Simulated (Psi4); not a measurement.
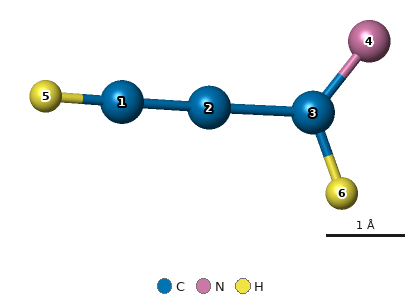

**Figure 1.** The input geometry (ball-and-stick view, seen at a tilt; atoms are numbered from 1 in the order of the input). Bond lengths as drawn: C–C 1.20 to 1.42 Å, C–H 1.05 to 1.10 Å and C–N 1.23 Å.

## Single-point calculation of C3H2N

C3H2N, multiplicity 2, SMILES C#CC=[N], computed with HF/def2-TZVPPD, UHF (Psi4 1.11).

The geometry comes from this level: GFN2-xTB.

### Input (input.dat)
```
memory 1.6 GB

molecule molecule1 {
  0 2
  C      1.037570    -0.555660    -0.979260
  C      0.219620    -0.118800    -0.217820
  C     -0.744390     0.382350     0.702250
  N     -1.463420    -0.243910     1.472710
  H      1.746480    -0.949390    -1.646080
  H     -0.795850     1.485420     0.668190
  symmetry c1
}

set {
  basis     def2-TZVPPD
  reference uhf
  puream    true
  scf_type  df
  maxiter   150
}

energy_value, wavefunction = energy("scf", return_wfn=True)
```

Launched with:
```bash
psi4 -n 1 input.dat output.dat
```

### Log
```
Psi4 1.11 release

   => Loading Basis Set <=

    Name: DEF2-TZVPPD
    Role: ORBITAL
    Keyword: BASIS

         ---------------------------------------------------------
                                   SCF
                              UHF Reference
                        1 Threads,   1525 MiB Core
         ---------------------------------------------------------

  ==> Geometry <==

    Molecular point group: c1
    Full point group: C1

    Geometry (in Angstrom), charge = 0, multiplicity = 2:

       Center              X                  Y                   Z               Mass
    ------------   -----------------  -----------------  -----------------  -----------------
         C            1.294798720786    -0.433000602973    -1.242606811009    12.000000000000
         C            0.476848720786     0.003859397027    -0.481166811009    12.000000000000
         C           -0.487161279214     0.505009397027     0.438903188991    12.000000000000
         N           -1.206191279214    -0.121250602973     1.209363188991    14.003074004430
         H            2.003708720786    -0.826730602973    -1.909426811009     1.007825032230
         H           -0.538621279214     1.608079397027     0.404843188991     1.007825032230

  Running in c1 symmetry.

  Rotational constants: A =      2.48848  B =      0.16793  C =      0.15732 [cm^-1]
  Rotational constants: A =  74602.87384  B =   5034.52909  C =   4716.30448 [MHz]
  Nuclear repulsion =   83.731757509913436

  Charge       = 0
  Multiplicity = 2
  Electrons    = 27
  Nalpha       = 14
  Nbeta        = 13

  ==> Algorithm <==

  SCF Algorithm Type is DF.
  DIIS enabled.
  MOM disabled.
  Fractional occupation disabled.
  Guess Type is SAD.
  Energy threshold   = 1.00e-06
  Density threshold  = 1.00e-06
  Integral threshold = 1.00e-12

  ==> Primary Basis <==

  Basis Set: DEF2-TZVPPD
    Blend: DEF2-TZVPPD
    Number of shells: 66
    Number of basis functions: 182
    Number of Cartesian functions: 208
    Spherical Harmonics?: true
    Max angular momentum: 3

   => Loading Basis Set <=

    Name: (DEF2-TZVPPD AUX)
    Role: JKFIT
    Keyword: DF_BASIS_SCF

  ==> Integral Setup <==

  DFHelper Memory: AOs need 0.089 GiB; user supplied 1.118 GiB.
  SCF_SUBTYPE=INCORE selected. In-core MEM_DF algorithm will be used.
  Using in-core AOs.

  ==> MemDFJK: Density-Fitted J/K Matrices <==

    J tasked:                   Yes
    K tasked:                   Yes
    wK tasked:                   No
    Memory [MiB]:              1144
    Algorithm:                 Core
    Schwarz Cutoff:           1E-12
    Mask sparsity (%):       2.0287
    Fitting Condition:        1E-10

   => Auxiliary Basis Set <=

  Basis Set: (DEF2-TZVPPD AUX)
    Blend: DEF2-UNIVERSAL-JKFIT
    Number of shells: 112
    Number of basis functions: 338
    Number of Cartesian functions: 400
    Spherical Harmonics?: true
    Max angular momentum: 4

  Minimum eigenvalue in the overlap matrix is 3.7097233770E-07.
  Reciprocal condition number of the overlap matrix is 3.7212331842E-08.
    Using symmetric orthogonalization.

  ==> Pre-Iterations <==

  SCF Guess: Superposition of Atomic Densities via on-the-fly atomic UHF (no occupation information).

   -------------------------
    Irrep   Nso     Nmo
   -------------------------
     A        182     182
   -------------------------
    Total     182     182
   -------------------------

  ==> Iterations <==

                           Total Energy        Delta E     RMS |[F,P]|

   @DF-UHF iter SAD:  -167.89981882488200   -1.67900e+02   0.00000e+00
   @DF-UHF iter   1:  -169.06018427923266   -1.16037e+00   2.03103e-03 DIIS/ADIIS
   @DF-UHF iter   2:  -169.13889700216001   -7.87127e-02   9.81081e-04 DIIS/ADIIS
   @DF-UHF iter   3:  -169.15581862818246   -1.69216e-02   3.43182e-04 DIIS/ADIIS
   @DF-UHF iter   4:  -169.16009091371888   -4.27229e-03   1.64523e-04 DIIS/ADIIS
   @DF-UHF iter   5:  -169.16146204469865   -1.37113e-03   9.20317e-05 DIIS
   @DF-UHF iter   6:  -169.16204932314668   -5.87278e-04   7.32657e-05 DIIS
   @DF-UHF iter   7:  -169.16258344491308   -5.34122e-04   6.76951e-05 DIIS
   @DF-UHF iter   8:  -169.16328343635291   -6.99991e-04   6.50039e-05 DIIS
   @DF-UHF iter   9:  -169.16440996134170   -1.12652e-03   6.02216e-05 DIIS
   @DF-UHF iter  10:  -169.16634310050773   -1.93314e-03   4.34146e-05 DIIS
   @DF-UHF iter  11:  -169.16637397208984   -3.08716e-05   4.33159e-05 DIIS
   @DF-UHF iter  12:  -169.16700972494334   -6.35753e-04   3.01760e-05 DIIS
   @DF-UHF iter  13:  -169.16716114741934   -1.51422e-04   3.00834e-05 DIIS
   @DF-UHF iter  14:  -169.16754438412417   -3.83237e-04   1.37004e-05 DIIS
   @DF-UHF iter  15:  -169.16756735470031   -2.29706e-05   9.64804e-06 DIIS
   @DF-UHF iter  16:  -169.16757751484639   -1.01601e-05   9.10499e-06 DIIS
   @DF-UHF iter  17:  -169.16759909563854   -2.15808e-05   5.80266e-06 DIIS
   @DF-UHF iter  18:  -169.16760584125822   -6.74562e-06   2.20753e-06 DIIS
   @DF-UHF iter  19:  -169.16760751927620   -1.67802e-06   8.82013e-07 DIIS
   @DF-UHF iter  20:  -169.16760763106953   -1.11793e-07   4.89731e-07 DIIS
  Energy and wave function converged.

  ==> Post-Iterations <==

   @Spin Contamination Metric:   3.838911777E-01
   @S^2 Expected:                7.500000000E-01
   @S^2 Observed:                1.133891178E+00
   @S   Expected:                5.000000000E-01
   @S   Observed:                5.000000000E-01

    Orbital Energies [Eh]
    ---------------------

    Alpha Occupied:

       1A    -15.621593     2A    -11.293383     3A    -11.268510
       4A    -11.248779     5A     -1.290737     6A     -1.067617
       7A     -0.885479     8A     -0.747315     9A     -0.711777
      10A     -0.616490    11A     -0.559179    12A     -0.480902
      13A     -0.429042    14A     -0.427753

    Alpha Virtual:

      15A      0.064407    16A      0.086592    17A      0.086970
      18A      0.115898    19A      0.140736    20A      0.143786
      21A      0.189417    22A      0.193381    23A      0.204694
      24A      0.218197    25A      0.230302    26A      0.250682
      27A      0.270843    28A      0.282633    29A      0.290629
      30A      0.296649    31A      0.300868    32A      0.319365
      33A      0.338938    34A      0.350321    35A      0.356624
      36A      0.357488    37A      0.380398    38A      0.387127
      39A      0.389931    40A      0.410964    41A      0.416713
      42A      0.441333    43A      0.467710    44A      0.491026
      45A      0.510886    46A      0.536969    47A      0.549519
      48A      0.571791    49A      0.580372    50A      0.580658
      51A      0.606243    52A      0.623392    53A      0.631901
      54A      0.661856    55A      0.664197    56A      0.682499
      57A      0.726771    58A      0.748012    59A      0.770073
      60A      0.776912    61A      0.806808    62A      0.827235
      63A      0.849767    64A      0.850967    65A      0.864588
      66A      0.901063    67A      0.915173    68A      0.936667
      69A      0.966977    70A      1.024495    71A      1.049018
      72A      1.067757    73A      1.086484    74A      1.142541
      75A      1.179459    76A      1.188598    77A      1.206377
      78A      1.224579    79A      1.338155    80A      1.364235
      81A      1.383984    82A      1.455437    83A      1.502801
      84A      1.522579    85A      1.563725    86A      1.638582
      87A      1.702539    88A      1.712416    89A      1.766801
      90A      1.799159    91A      1.824287    92A      1.833776
      93A      1.860020    94A      1.928582    95A      1.950858
      96A      1.986336    97A      2.041849    98A      2.095500
      99A      2.122932   100A      2.146804   101A      2.229058
     102A      2.275821   103A      2.294545   104A      2.380822
     105A      2.436272   106A      2.701896   107A      2.707400
     108A      2.788064   109A      2.800594   110A      2.825409
     111A      2.882201   112A      2.892683   113A      2.942289
     114A      2.976455   115A      3.076833   116A      3.115698
     117A      3.117665   118A      3.155170   119A      3.193510
     120A      3.206807   121A      3.229157   122A      3.244007
     123A      3.277469   124A      3.314242   125A      3.349786
     126A      3.351906   127A      3.368636   128A      3.411897
     129A      3.438287   130A      3.476156   131A      3.481189
     132A      3.540389   133A      3.567907   134A      3.601922
     135A      3.625363   136A      3.650917   137A      3.709220
     138A      3.717750   139A      3.823674   140A      3.846385
     141A      3.965182   142A      3.972817   143A      4.035078
     144A      4.103690   145A      4.141006   146A      4.183882
     147A      4.241449   148A      4.245913   149A      4.310761
     150A      4.380021   151A      4.477890   152A      4.490127
     153A      4.547852   154A      4.563403   155A      4.676547
     156A      4.735165   157A      4.744577   158A      4.872867
     159A      5.075950   160A      5.115526   161A      5.118963
     162A      5.176629   163A      5.228094   164A      5.310126
     165A      5.351707   166A      5.469865   167A      5.531325
     168A      5.560677   169A      5.676652   170A      5.725295
     171A      5.746025   172A      5.849151   173A      5.923750
     174A      6.014087   175A      6.162269   176A      6.322609
     177A      6.586278   178A      6.691261   179A     24.451785
     180A     24.805270   181A     25.268372   182A     33.570870

    Beta Occupied:

       1A    -15.575093     2A    -11.309984     3A    -11.263384
       4A    -11.250528     5A     -1.197885     6A     -1.054359
       7A     -0.862207     8A     -0.740794     9A     -0.659141
      10A     -0.545911    11A     -0.522979    12A     -0.427832
      13A     -0.406553

    Beta Virtual:

      14A      0.061642    15A      0.084193    16A      0.095622
      17A      0.110256    18A      0.124042    19A      0.142012
      20A      0.157977    21A      0.193865    22A      0.194153
      23A      0.207856    24A      0.215797    25A      0.226223
      26A      0.244865    27A      0.271409    28A      0.283201
      29A      0.286091    30A      0.298318    31A      0.313102
      32A      0.328440    33A      0.340994    34A      0.345384
      35A      0.358924    36A      0.364440    37A      0.383779
      38A      0.392778    39A      0.395859    40A      0.413713
      41A      0.419129    42A      0.447338    43A      0.464606
      44A      0.496269    45A      0.529091    46A      0.545646
      47A      0.562554    48A      0.563009    49A      0.578554
      50A      0.588209    51A      0.613891    52A      0.628084
      53A      0.630618    54A      0.651596    55A      0.661715
      56A      0.682921    57A      0.722251    58A      0.745135
      59A      0.782022    60A      0.792761    61A      0.823346
      62A      0.834893    63A      0.848524    64A      0.875180
      65A      0.887913    66A      0.910797    67A      0.914500
      68A      0.953161    69A      1.007782    70A      1.011917
      71A      1.059862    72A      1.064414    73A      1.090066
      74A      1.146796    75A      1.183815    76A      1.185362
      77A      1.208692    78A      1.233122    79A      1.353832
      80A      1.374452    81A      1.407363    82A      1.482501
      83A      1.517691    84A      1.529814    85A      1.587932
      86A      1.643979    87A      1.717473    88A      1.744449
      89A      1.774646    90A      1.810086    91A      1.813888
      92A      1.851309    93A      1.860331    94A      1.908898
      95A      1.953636    96A      2.002874    97A      2.035845
      98A      2.105614    99A      2.129198   100A      2.156810
     101A      2.237567   102A      2.283592   103A      2.289779
     104A      2.383312   105A      2.455952   106A      2.737035
     107A      2.743336   108A      2.790022   109A      2.803098
     110A      2.860831   111A      2.900036   112A      2.901175
     113A      2.950765   114A      2.997728   115A      3.079031
     116A      3.107861   117A      3.138195   118A      3.144718
     119A      3.188862   120A      3.211686   121A      3.227127
     122A      3.245981   123A      3.269538   124A      3.318340
     125A      3.332414   126A      3.342120   127A      3.373541
     128A      3.417067   129A      3.437746   130A      3.475360
     131A      3.481207   132A      3.549102   133A      3.577274
     134A      3.613775   135A      3.632856   136A      3.648530
     137A      3.705535   138A      3.715138   139A      3.829352
     140A      3.849362   141A      3.974837   142A      3.981257
     143A      4.036567   144A      4.110104   145A      4.176327
     146A      4.198233   147A      4.257267   148A      4.295387
     149A      4.339044   150A      4.397787   151A      4.484819
     152A      4.495733   153A      4.565824   154A      4.573827
     155A      4.697834   156A      4.737112   157A      4.773564
     158A      4.894744   159A      5.109213   160A      5.123972
     161A      5.167388   162A      5.236725   163A      5.285155
     164A      5.330882   165A      5.390561   166A      5.485009
     167A      5.535140   168A      5.581266   169A      5.692494
     170A      5.728227   171A      5.755164   172A      5.856941
     173A      5.942800   174A      6.035004   175A      6.171165
     176A      6.326356   177A      6.606565   178A      6.692635
     179A     24.442645   180A     24.807235   181A     25.268293
     182A     33.597732

    Final Occupation by Irrep:
              A
    DOCC [    13 ]
    SOCC [     1 ]
    NA   [    14 ]
    NB   [    13 ]

  @DF-UHF Final Energy:  -169.16760763106953

   => Energetics <=

    Nuclear Repulsion Energy =             83.7317575099134359
    One-Electron Energy =                -393.3335624873369625
    Two-Electron Energy =                 140.4341973463539830
    Total Energy =                       -169.1676076310695294

  UHF NO Occupations:
  HONO-2 :   12  A 1.9714057
  HONO-1 :   13  A 1.8571586
  HONO-0 :   14  A 1.0000000
  LUNO+0 :   15  A 0.1428414
  LUNO+1 :   16  A 0.0285943
  LUNO+2 :   17  A 0.0202452
  LUNO+3 :   18  A 0.0035537

Computation Completed

Properties will be evaluated at   0.000000,   0.000000,   0.000000 [a0]

Properties computed using the SCF density matrix

 Multipole Moments:

 ------------------------------------------------------------------------------------
     Multipole            Electronic (a.u.)      Nuclear  (a.u.)        Total (a.u.)
 ------------------------------------------------------------------------------------

 L = 1.  Multiply by 2.5417464519 to convert [e a0] to [Debye]
 Dipole X            :         -0.7593136            1.3769782            0.6176646
 Dipole Y            :         -0.3333650            0.7328428            0.3994778
 Dipole Z            :          0.7703245           -1.4140138           -0.6436893
 Magnitude           :                                                    0.9774600

 ------------------------------------------------------------------------------------

	total time  =          2 seconds =       0.03 minutes

    Psi4 run time: 0:00:02.70
```

### Key numbers

| quantity | value |
| --- | --- |
| outcome | converged |
| total energy | −169.167608 hartree |
| basis functions | 182 |
| ⟨S²⟩ | 1.134 |
| dipole moment | 2.48 D |
| hardware | 1 thread of Intel Xeon (Sapphire Rapids), 16 GiB of memory available, shared host |
| wall time | 3.9 s |
| peak memory | 0.28 GiB |

The record of the run, not the program, notes: spin contaminated. ⟨S²⟩ is 1.13 against 0.75 for a pure state: the solution is spin-contaminated.
